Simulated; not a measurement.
# Bands of 1T-CaCl₂ monolayer along high-symmetry lines

1T-CaCl₂ monolayer, a = 4.070 Å in the plane. The plot shows bands taken from a PBE calculation by the program (a plane-wave cutoff of 420 eV and 12 × 12 × 1 k-points). Zero is the top of the valence band.

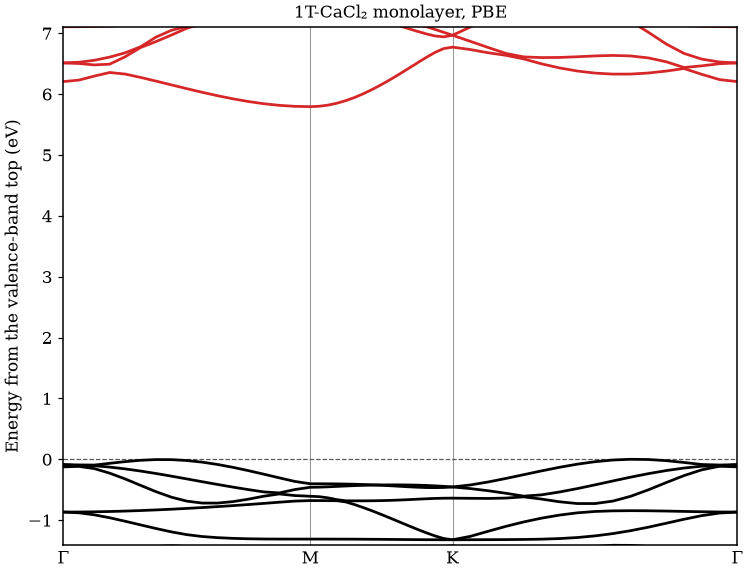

On the lines shown, the highest filled state is between Γ and K (about 37 % of the way from Γ), the lowest empty one at M. That makes an indirect gap of 5.79 eV. Vertical transitions start at 6.05 eV, between M and Γ (about 31 % of the way from M). Another maximum, between Γ and M (about 38 % of the way from Γ), lies only 5 meV lower. Gaps from PBE tend to fall short of measured ones, often by a third or more.

Run time: 18 s on 2 threads of Arm Neoverse V1, shared host (SCF, bands and DOS, PBE-D3(BJ), CaCl2, 3 atoms, k-mesh 12×12×1, cutoff 420 eV).
